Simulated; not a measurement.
# Ta₁₆O₃: geometry relaxation (part 1 of 3)

The run: geometry relaxation of Ta₁₆O₃ (slab, 19 atoms in the cell). Method and program: DFT PBE+D3(BJ), scalar-relativistic, plane waves, PAW, no spin polarisation.

The structure derives from an entry of the Crystallography Open Database. The input holds or restrains some coordinates. It belongs to a series of runs on one base structure; here: 1 O3 a cell, tilted, over a bridge Ta-Ta site. Figures and captions count atoms from 1; the log counts them from 0 in places.

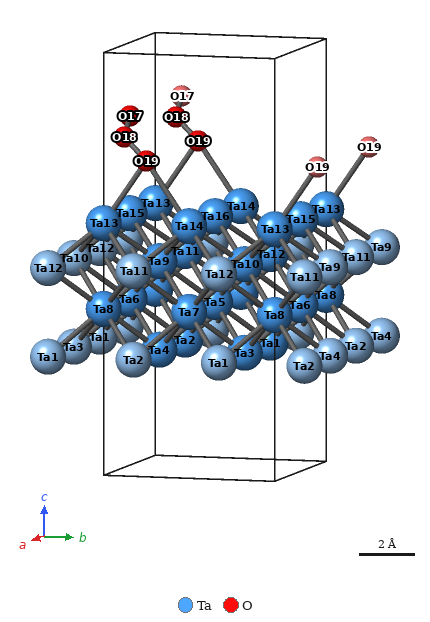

**Figure 1.** The input geometry (ball-and-stick view of the cell of the calculation, with the vacuum cut short, seen slightly off an axis; neighbours outside the cell are drawn fainter; atoms are numbered from 1 in the order of the input).

## Key numbers

- outcome: converged under the restraints of the input
- electrons treated: 226
- free energy: −160616.9434 eV
- work function, top face: 4.38 eV
- work function, bottom face: 4.01 eV
- Fermi energy: 2.564 eV
- gap on the k-point mesh: none (metallic)
- final volume: 1053.66 Å³
- work function (upper face): 4.38 eV
- largest force (length of the vector) at the end, held atoms and coordinates included: 1.294 eV/Å
- hardware: 4 threads of Arm Neoverse V1, 24 GiB of memory available, shared host
- wall time: 21 min (CPU time 84 min)
- peak memory: 2.9 GiB

The program warns: the exchange-correlation potential is rough where the density is thin. Spin–orbit coupling is left out, which matters for Ta.

## Input
```yaml
crystal:
  lattice:
    - [6.5698933884, 0.0, 0.0]
    - [0.0, 6.5698933884, 0.0]
    - [0.0, 0.0, 24.4109200413]
  atoms:
    - { symbol: Ta, position: [0.25, 0.75, 0.3277221828] }
    - { symbol: Ta, position: [0.25, 0.25, 0.3277221828] }
    - { symbol: Ta, position: [0.75, 0.75, 0.3277221828] }
    - { symbol: Ta, position: [0.75, 0.25, 0.3277221828] }
    - { symbol: Ta, position: [0.5, 0.5, 0.3950065516] }
    - { symbol: Ta, position: [0.5, 0.0, 0.3950065516] }
    - { symbol: Ta, position: [0.0, 0.5, 0.3950065516] }
    - { symbol: Ta, position: [0.0, 0.0, 0.3950065516] }
    - { symbol: Ta, position: [0.75, 0.25, 0.462195497] }
    - { symbol: Ta, position: [0.75, 0.75, 0.462195497] }
    - { symbol: Ta, position: [0.25, 0.25, 0.462195497] }
    - { symbol: Ta, position: [0.25, 0.75, 0.462195497] }
    - { symbol: Ta, position: [0.0, 0.0, 0.5251447526] }
    - { symbol: Ta, position: [0.0, 0.5, 0.5251447526] }
    - { symbol: Ta, position: [0.5, 0.0, 0.5251447526] }
    - { symbol: Ta, position: [0.5, 0.5, 0.5251447526] }
    - { symbol: O, position: [-0.2028790341, 0.0922086236, 0.6825947788] }
    - { symbol: O, position: [-0.021815163, 0.1140726866, 0.6562377223] }
    - { symbol: O, position: [0.0, 0.25, 0.6218227966] }
basis:
  ecutwfc: 420
kpoints:
  mp_grid: { grid: [3, 3, 1] }
hamiltonian:
  xc: pbe
  dispersion: d3bj
scf:
  occupations: { method: gaussian, width: 0.1 }
output:
  forces: true
  eigenvalues: true
  write_density: true
  write_potential: true
  elf: true
  volumetric_format: npy
relax:
  adjacent_minimum: "off"
  f_tol: 0.04
  max_steps: 100
  constraints: [{ sites: [0, 1, 2, 3, 4, 5, 6, 7] }]
efield:
  axis: 3
  dipole_correction: true
  ramp_width: 0.04
```

Launch command:
```bash
dft run input.yaml --threads 4 --pin off --max-ram 10240MiB --backend cpu --events-out ev --progress --plain --runs-dir out
```

## Log
```
Engine: dft, aarch64-unknown-linux-gnu
Pseudopotentials: kind: paw
Pseudopotential: Ta, paw, valence charge 13, recommended cutoff 420 eV (normal), Ta.paw
Pseudopotential: O, paw, valence charge 6, recommended cutoff 420 eV (normal), O.paw
Functional definition: PBE
  parameter kappa = 0.804
  parameter beta = 0.06672455060314922
  exchange = pbe_x(kappa = kappa, mu = beta*pi^2/3)
  correlation = pbe_c(beta = beta)
Crystal: 19 atoms, lattice volume = 1053.661 Å³
Basis set: ecut = 420 eV, 20565 PW (Γ), exchange–correlation on 90×90×360 points (8 copies of the dense FFT grid, shifted against one another)
Bands: 136, of which v1, the nominal top of the filled ones, is band 113 counted from 1 (112 counted from 0)
Symmetry: 1 space group operations
Space group: P1 (ITA 1), of the structure as read, at distance tolerance 1.0e-4 Å
k-points: 5 of 9 (time reversal used)
Non-local potential: Ta, projectors of the file, l = 0: 3, l = 1: 2, l = 2: 2, l = 3: 1
Non-local potential: O, projectors of the file, l = 0: 2, l = 1: 2, l = 2: 1
PAW form: soft (Blöchl's): semilocal exchange-correlation on the pseudo side does not see the compensation charge
PAW one-centre angular grid: Ta, 590 points (default); XC on 64 Gauss nodes
PAW one-centre angular grid: O, 110 points (default); XC on 64 Gauss nodes
Initial density: superposition of atomic densities (neutral atoms: chi_scale 0, normalization atom), corrected by the library's trained network
Initial wavefunctions: pseudopotential atomic-orbital guess
Functional: x = pbe(κ = 0.804, μ = 0.2195149727645171), c = pbe(β = 0.06672455060314922)
SCF iter   1: F=—  HF=-160603.345973 eV  |F-HF|=—  |Δ(HF+E_count)|=         —  Δρ=2.22e-2  dr2=1.33e1  ethr=1.77e-3  p=-0.332 e·Å  D=-5.70e-2 V/Å  ΔV_dip=1.39 eV  dr2_dipole=1.92e0  V_vac-E_F(+/−)=5.35/3.96 eV  ⟨swp⟩=11.6  Hψ=3091  notcnv=0
efield: sawtooth ramp at fractional position 0.9852 (placed from the atoms, in the widest stretch of the axis that holds none; the zero of the levels goes with the place), width 0.0400; the density the first Hamiltonian is built on has a dipole p = -0.332 e·Å; the dipole correction subtracts the counter field D = -5.70e-2 V/Å, which shifts the + side's vacuum level by +1.39 eV against the − side's; the planar-averaged density in the ramp window peaks in size at 5.9e-5 e/Å³
preconditioner: auto → LDOS  [metal: Δε(μ)=0.083 eV  Ē_g=4.098 eV  σ=0.100 eV  W_gap=0.43  n_scr=156 (ndim 8)  ℏωp=11.1 eV  f_vac=0.596  D(μ)=11.63/eV (n_scr^D=58)  β→1.0]
SCF iter   2: F=—  HF=-160625.597907 eV  |F-HF|=—  |Δ(HF+E_count)|=    2.23e1  Δρ=9.86e-2  dr2=4.58e2  ethr=1.77e-3  p=-1.315 e·Å  D=-2.26e-1 V/Å  ΔV_dip=5.51 eV  dr2_dipole=1.70e2  V_vac-E_F(+/−)=9.20/3.69 eV  ⟨swp⟩=4.2  Hψ=1434  notcnv=0  defer=60  recentre
SCF iter   3: F=—  HF=-160602.571045 eV  |F-HF|=—  |Δ(HF+E_count)|=    2.30e1  Δρ=1.30e-2  dr2=5.44e0  ethr=1.77e-3  p=-0.382 e·Å  D=-6.56e-2 V/Å  ΔV_dip=1.60 eV  dr2_dipole=7.67e-1  V_vac-E_F(+/−)=5.54/3.94 eV  ⟨swp⟩=4.0  Hψ=1452  notcnv=0  defer=8
SCF iter   4: F=—  HF=-160602.509381 eV  |F-HF|=—  |Δ(HF+E_count)|=   6.17e-2  Δρ=1.50e-2  dr2=4.95e0  ethr=1.77e-3  p=-0.488 e·Å  D=-8.38e-2 V/Å  ΔV_dip=2.05 eV  dr2_dipole=1.74e0  V_vac-E_F(+/−)=5.96/3.92 eV  ⟨swp⟩=2.0  Hψ=899  notcnv=0  defer=36
SCF iter   5: F=—  HF=-160602.321397 eV  |F-HF|=—  |Δ(HF+E_count)|=   1.88e-1  Δρ=8.74e-3  dr2=2.06e0  ethr=1.77e-3  p=-0.462 e·Å  D=-7.94e-2 V/Å  ΔV_dip=1.94 eV  dr2_dipole=7.80e-1  V_vac-E_F(+/−)=5.87/3.93 eV  ⟨swp⟩=2.0  Hψ=1007  notcnv=0  defer=38
SCF iter   6: F=—  HF=-160602.559643 eV  |F-HF|=—  |Δ(HF+E_count)|=   2.38e-1  Δρ=1.95e-2  dr2=8.51e0  ethr=9.13e-4  p=-0.385 e·Å  D=-6.62e-2 V/Å  ΔV_dip=1.62 eV  dr2_dipole=2.54e0  V_vac-E_F(+/−)=5.65/4.04 eV  ⟨swp⟩=2.0  Hψ=938  notcnv=0  defer=38  recentre
SCF iter   7: F=—  HF=-160602.369193 eV  |F-HF|=—  |Δ(HF+E_count)|=   1.90e-1  Δρ=1.09e-2  dr2=3.09e0  ethr=9.13e-4  p=-0.482 e·Å  D=-8.28e-2 V/Å  ΔV_dip=2.02 eV  dr2_dipole=1.08e0  V_vac-E_F(+/−)=5.98/3.96 eV  ⟨swp⟩=2.0  Hψ=1101  notcnv=0  defer=38
SCF iter   8: F=—  HF=-160602.264115 eV  |F-HF|=—  |Δ(HF+E_count)|=   1.05e-1  Δρ=1.78e-3  dr2=6.75e-2  ethr=9.13e-4  p=-0.447 e·Å  D=-7.68e-2 V/Å  ΔV_dip=1.87 eV  dr2_dipole=1.32e-2  V_vac-E_F(+/−)=5.88/4.01 eV  ⟨swp⟩=1.2  Hψ=703  notcnv=0  defer=38
SCF iter   9: F=—  HF=-160602.262692 eV  |F-HF|=—  |Δ(HF+E_count)|=   1.42e-3  Δρ=1.88e-3  dr2=9.02e-2  ethr=2.99e-5  p=-0.446 e·Å  D=-7.65e-2 V/Å  ΔV_dip=1.87 eV  dr2_dipole=2.44e-2  V_vac-E_F(+/−)=5.88/4.01 eV  ⟨swp⟩=2.0  Hψ=839  notcnv=0  defer=38
SCF iter  10: F=—  HF=-160602.262031 eV  |F-HF|=—  |Δ(HF+E_count)|=   6.62e-4  Δρ=1.09e-3  dr2=2.99e-2  ethr=2.99e-5  p=-0.438 e·Å  D=-7.53e-2 V/Å  ΔV_dip=1.84 eV  dr2_dipole=9.80e-3  V_vac-E_F(+/−)=5.86/4.02 eV  ⟨swp⟩=1.6  Hψ=689  notcnv=0  defer=38
SCF iter  11: F=—  HF=-160602.262147 eV  |F-HF|=—  |Δ(HF+E_count)|=   1.16e-4  Δρ=6.15e-4  dr2=5.65e-3  ethr=1.32e-5  p=-0.441 e·Å  D=-7.58e-2 V/Å  ΔV_dip=1.85 eV  dr2_dipole=2.90e-4  V_vac-E_F(+/−)=5.87/4.02 eV  ⟨swp⟩=1.6  Hψ=748  notcnv=0  defer=38
SCF iter  12: F=—  HF=-160602.261997 eV  |F-HF|=—  |Δ(HF+E_count)|=   1.50e-4  Δρ=3.59e-4  dr2=1.56e-3  ethr=2.50e-6  p=-0.441 e·Å  D=-7.57e-2 V/Å  ΔV_dip=1.85 eV  dr2_dipole=1.60e-6  V_vac-E_F(+/−)=5.87/4.02 eV  ⟨swp⟩=2.0  Hψ=905  notcnv=0  defer=38
SCF iter  13: F=—  HF=-160602.261913 eV  |F-HF|=—  |Δ(HF+E_count)|=   8.41e-5  Δρ=1.80e-4  dr2=4.24e-4  ethr=6.89e-7  p=-0.440 e·Å  D=-7.56e-2 V/Å  ΔV_dip=1.85 eV  dr2_dipole=4.41e-5  V_vac-E_F(+/−)=5.87/4.02 eV  ⟨swp⟩=2.0  Hψ=831  notcnv=0  defer=38
SCF iter  14: F=—  HF=-160602.261884 eV  |F-HF|=—  |Δ(HF+E_count)|=   2.93e-5  Δρ=1.40e-4  dr2=6.14e-4  ethr=1.88e-7  p=-0.441 e·Å  D=-7.57e-2 V/Å  ΔV_dip=1.85 eV  dr2_dipole=2.01e-4  V_vac-E_F(+/−)=5.87/4.02 eV  ⟨swp⟩=2.0  Hψ=887  notcnv=0  defer=38
SCF iter  15: F=—  HF=-160602.261881 eV  |F-HF|=—  |Δ(HF+E_count)|=   2.96e-6  Δρ=7.23e-5  dr2=1.67e-4  ethr=1.88e-7  p=-0.440 e·Å  D=-7.56e-2 V/Å  ΔV_dip=1.85 eV  dr2_dipole=5.58e-5  V_vac-E_F(+/−)=5.87/4.02 eV  ⟨swp⟩=1.0  Hψ=642  notcnv=0  defer=38
SCF iter  16: F=-160602.261880 eV  HF=-160602.261884 eV  |F-HF|=3.78e-6  |Δ(HF+E_count)|=   3.20e-6  Δρ=1.26e-5  dr2=5.32e-6  ethr=1.77e-8  p=-0.440 e·Å  D=-7.56e-2 V/Å  ΔV_dip=1.85 eV  dr2_dipole=1.90e-6  V_vac-E_F(+/−)=5.87/4.02 eV  ⟨swp⟩=39.8  Hψ=7151  notcnv=0
SCF 1 converged in 16 iterations: F = -160602.261880 eV  dr2 = 5.32e-6
  greatest PAW one-centre occupation: 1.000 electrons in one spin orbital (limit 2), on the Ta atom at site 9 (counted from 0), in its partial waves of l = 0
relax step   1: F+E_penalty+E_count = -160602.26188011 eV  Δ(F+E_penalty+E_count) = +0.000e0 eV  max|allowed force component| = 4.139e0 eV/Å  Δτ_max = 0.0000 Å  (16 SCF iters, dr2 threshold 4.00e-5 eV, accepted)
Initial density: handed on by an earlier stage of this run
Initial wavefunctions: those handed on with the density
iter 1 solved again at ethr=2.18e-3 eV; its pass at ethr=3.10e-3 eV (dr2=4.94e0 eV) is discarded
SCF iter   1: F=—  HF=-160603.293161 eV  |F-HF|=—  |Δ(HF+E_count)|=         —  Δρ=1.70e-2  dr2=4.97e0  ethr=2.18e-3  p=-0.440 e·Å  D=-7.56e-2 V/Å  ΔV_dip=1.85 eV  dr2_dipole=1.43e0  V_vac-E_F(+/−)=5.92/4.08 eV  ⟨swp⟩=1.0  Hψ=2450  notcnv=0  defer=12
efield: sawtooth ramp at fractional position 0.9852 (handed on by an earlier solve), width 0.0400; the density the first Hamiltonian is built on has a dipole p = -0.440 e·Å; the dipole correction subtracts the counter field D = -7.56e-2 V/Å, which shifts the + side's vacuum level by +1.85 eV against the − side's; the planar-averaged density in the ramp window peaks in size at 3.2e-6 e/Å³
preconditioner: auto → LDOS  [metal: Δε(μ)=0.061 eV  Ē_g=3.943 eV  σ=0.100 eV  W_gap=0.31  n_scr=156 (ndim 8)  ℏωp=11.1 eV  f_vac=0.598  D(μ)=22.47/eV (n_scr^D=122)  β→1.0]
SCF iter   2: F=—  HF=-160603.145745 eV  |F-HF|=—  |Δ(HF+E_count)|=   1.47e-1  Δρ=1.57e-2  dr2=6.55e0  ethr=2.18e-3  p=-0.494 e·Å  D=-8.49e-2 V/Å  ΔV_dip=2.07 eV  dr2_dipole=1.84e0  V_vac-E_F(+/−)=6.08/4.01 eV  ⟨swp⟩=2.4  Hψ=962  notcnv=0  defer=12
SCF iter   3: F=—  HF=-160603.097904 eV  |F-HF|=—  |Δ(HF+E_count)|=   4.78e-2  Δρ=3.13e-3  dr2=3.54e-1  ethr=2.18e-3  p=-0.447 e·Å  D=-7.67e-2 V/Å  ΔV_dip=1.87 eV  dr2_dipole=1.41e-1  V_vac-E_F(+/−)=5.94/4.07 eV  ⟨swp⟩=2.0  Hψ=826  notcnv=0  defer=14
SCF iter   4: F=—  HF=-160603.091135 eV  |F-HF|=—  |Δ(HF+E_count)|=   6.77e-3  Δρ=7.35e-4  dr2=1.47e-2  ethr=1.56e-4  p=-0.453 e·Å  D=-7.78e-2 V/Å  ΔV_dip=1.90 eV  dr2_dipole=3.31e-3  V_vac-E_F(+/−)=5.95/4.05 eV  ⟨swp⟩=2.0  Hψ=876  notcnv=0  defer=31
SCF iter   5: F=—  HF=-160603.091875 eV  |F-HF|=—  |Δ(HF+E_count)|=   7.39e-4  Δρ=4.90e-4  dr2=4.26e-3  ethr=6.51e-6  p=-0.455 e·Å  D=-7.81e-2 V/Å  ΔV_dip=1.91 eV  dr2_dipole=1.03e-4  V_vac-E_F(+/−)=5.96/4.05 eV  ⟨swp⟩=2.0  Hψ=891  notcnv=0  defer=31
SCF iter   6: F=—  HF=-160603.092147 eV  |F-HF|=—  |Δ(HF+E_count)|=   2.72e-4  Δρ=3.36e-4  dr2=1.13e-3  ethr=1.89e-6  p=-0.455 e·Å  D=-7.81e-2 V/Å  ΔV_dip=1.91 eV  dr2_dipole=1.02e-6  V_vac-E_F(+/−)=5.96/4.05 eV  ⟨swp⟩=2.0  Hψ=936  notcnv=0  defer=32
SCF iter   7: F=—  HF=-160603.092326 eV  |F-HF|=—  |Δ(HF+E_count)|=   1.80e-4  Δρ=2.37e-4  dr2=5.18e-4  ethr=4.98e-7  p=-0.454 e·Å  D=-7.80e-2 V/Å  ΔV_dip=1.90 eV  dr2_dipole=3.14e-7  V_vac-E_F(+/−)=5.96/4.05 eV  ⟨swp⟩=2.0  Hψ=886  notcnv=0  defer=32
SCF iter   8: F=—  HF=-160603.092508 eV  |F-HF|=—  |Δ(HF+E_count)|=   1.81e-4  Δρ=1.45e-4  dr2=2.60e-4  ethr=2.29e-7  p=-0.454 e·Å  D=-7.80e-2 V/Å  ΔV_dip=1.90 eV  dr2_dipole=4.10e-6  V_vac-E_F(+/−)=5.96/4.05 eV  ⟨swp⟩=2.0  Hψ=909  notcnv=0  defer=32
SCF iter   9: F=—  HF=-160603.092616 eV  |F-HF|=—  |Δ(HF+E_count)|=   1.08e-4  Δρ=6.55e-5  dr2=9.56e-5  ethr=1.15e-7  p=-0.454 e·Å  D=-7.79e-2 V/Å  ΔV_dip=1.90 eV  dr2_dipole=2.64e-5  V_vac-E_F(+/−)=5.95/4.05 eV  ⟨swp⟩=2.0  Hψ=908  notcnv=0  defer=32
SCF iter  10: F=-160603.092671 eV  HF=-160603.092678 eV  |F-HF|=6.92e-6  |Δ(HF+E_count)|=   6.23e-5  Δρ=2.39e-5  dr2=1.45e-5  ethr=4.23e-8  p=-0.454 e·Å  D=-7.79e-2 V/Å  ΔV_dip=1.90 eV  dr2_dipole=2.92e-6  V_vac-E_F(+/−)=5.95/4.05 eV  ⟨swp⟩=41.8  Hψ=8240  notcnv=0
SCF 2 converged in 10 iterations: F = -160603.092671 eV  dr2 = 1.45e-5
[... from here on the iterations of each SCF are left out, up to the last one ...]
relax step   2: F+E_penalty+E_count = -160603.09267088 eV  Δ(F+E_penalty+E_count) = -8.308e-1 eV  max|allowed force component| = 4.409e0 eV/Å  Δτ_max = 0.1948 Å  (10 SCF iters, dr2 threshold 1.00e-4 eV, accepted)
[... from here on the SCF iterations and repeated set-up lines of each step are left out, up to the last step ...]
SCF 3 converged in 8 iterations: F = -160603.909054 eV  dr2 = 5.46e-5
relax step   3: F+E_penalty+E_count = -160603.90905412 eV  Δ(F+E_penalty+E_count) = -8.164e-1 eV  max|allowed force component| = 4.724e0 eV/Å  Δτ_max = 0.1944 Å  (8 SCF iters, dr2 threshold 1.00e-4 eV, accepted)
SCF 4 converged in 9 iterations: F = -160604.744837 eV  dr2 = 1.63e-6
relax step   4: F+E_penalty+E_count = -160604.74483709 eV  Δ(F+E_penalty+E_count) = -8.358e-1 eV  max|allowed force component| = 3.704e0 eV/Å  Δτ_max = 0.1944 Å  (9 SCF iters, dr2 threshold 1.00e-4 eV, accepted)
SCF 5 converged in 10 iterations: F = -160605.908124 eV  dr2 = 4.87e-5
relax step   5: F+E_penalty+E_count = -160605.90812398 eV  Δ(F+E_penalty+E_count) = -1.163e0 eV  max|allowed force component| = 2.399e0 eV/Å  Δτ_max = 0.1949 Å  (10 SCF iters, dr2 threshold 1.00e-4 eV, accepted)
SCF 6 converged in 15 iterations: F = -160606.428282 eV  dr2 = 2.97e-6
relax step   6: F+E_penalty+E_count = -160606.42828247 eV  Δ(F+E_penalty+E_count) = -5.202e-1 eV  max|allowed force component| = 2.183e0 eV/Å  Δτ_max = 0.1954 Å  (15 SCF iters, dr2 threshold 1.00e-4 eV, accepted)
SCF 7 converged in 13 iterations: F = -160606.774010 eV  dr2 = 1.58e-5
relax step   7: F+E_penalty+E_count = -160606.77400982 eV  Δ(F+E_penalty+E_count) = -3.457e-1 eV  max|allowed force component| = 8.044e-1 eV/Å  Δτ_max = 0.1946 Å  (13 SCF iters, dr2 threshold 1.00e-4 eV, accepted)
SCF 8 converged in 12 iterations: F = -160606.971409 eV  dr2 = 4.78e-6
relax step   8: F+E_penalty+E_count = -160606.97140871 eV  Δ(F+E_penalty+E_count) = -1.974e-1 eV  max|allowed force component| = 6.592e-1 eV/Å  Δτ_max = 0.2000 Å  (12 SCF iters, dr2 threshold 8.78e-5 eV, accepted)
SCF 9 converged in 11 iterations: F = -160607.201037 eV  dr2 = 5.52e-6
relax step   9: F+E_penalty+E_count = -160607.20103723 eV  Δ(F+E_penalty+E_count) = -2.296e-1 eV  max|allowed force component| = 8.333e-1 eV/Å  Δτ_max = 0.2000 Å  (11 SCF iters, dr2 threshold 5.90e-5 eV, accepted)
SCF 10 converged in 11 iterations: F = -160607.477030 eV  dr2 = 7.95e-5
relax step  10: F+E_penalty+E_count = -160607.47703017 eV  Δ(F+E_penalty+E_count) = -2.760e-1 eV  max|allowed force component| = 9.683e-1 eV/Å  Δτ_max = 0.1932 Å  (11 SCF iters, dr2 threshold 1.00e-4 eV, accepted)
SCF 11 converged in 13 iterations: F = -160607.849762 eV  dr2 = 6.25e-5
relax step  11: F+E_penalty+E_count = -160607.84976218 eV  Δ(F+E_penalty+E_count) = -3.727e-1 eV  max|allowed force component| = 1.546e0 eV/Å  Δτ_max = 0.1959 Å  (13 SCF iters, dr2 threshold 1.00e-4 eV, accepted)
SCF 12 converged in 10 iterations: F = -160608.511585 eV  dr2 = 7.26e-5
relax step  12: F+E_penalty+E_count = -160608.51158507 eV  Δ(F+E_penalty+E_count) = -6.618e-1 eV  max|allowed force component| = 1.865e0 eV/Å  Δτ_max = 0.1951 Å  (10 SCF iters, dr2 threshold 1.00e-4 eV, accepted)
SCF 13 converged in 7 iterations: F = -160609.362966 eV  dr2 = 8.74e-6
relax step  13: F+E_penalty+E_count = -160609.36296598 eV  Δ(F+E_penalty+E_count) = -8.514e-1 eV  max|allowed force component| = 1.864e0 eV/Å  Δτ_max = 0.1951 Å  (7 SCF iters, dr2 threshold 1.00e-4 eV, accepted)
SCF 14 converged in 5 iterations: F = -160609.949149 eV  dr2 = 6.17e-5
relax step  14: F+E_penalty+E_count = -160609.94914947 eV  Δ(F+E_penalty+E_count) = -5.862e-1 eV  max|allowed force component| = 2.026e0 eV/Å  Δτ_max = 0.1951 Å  (5 SCF iters, dr2 threshold 1.00e-4 eV, accepted)
SCF 15 converged in 6 iterations: F = -160610.493520 eV  dr2 = 1.32e-5
relax step  15: F+E_penalty+E_count = -160610.49352012 eV  Δ(F+E_penalty+E_count) = -5.444e-1 eV  max|allowed force component| = 1.765e0 eV/Å  Δτ_max = 0.1950 Å  (6 SCF iters, dr2 threshold 1.00e-4 eV, accepted)
SCF 16 converged in 6 iterations: F = -160610.938089 eV  dr2 = 6.25e-6
```
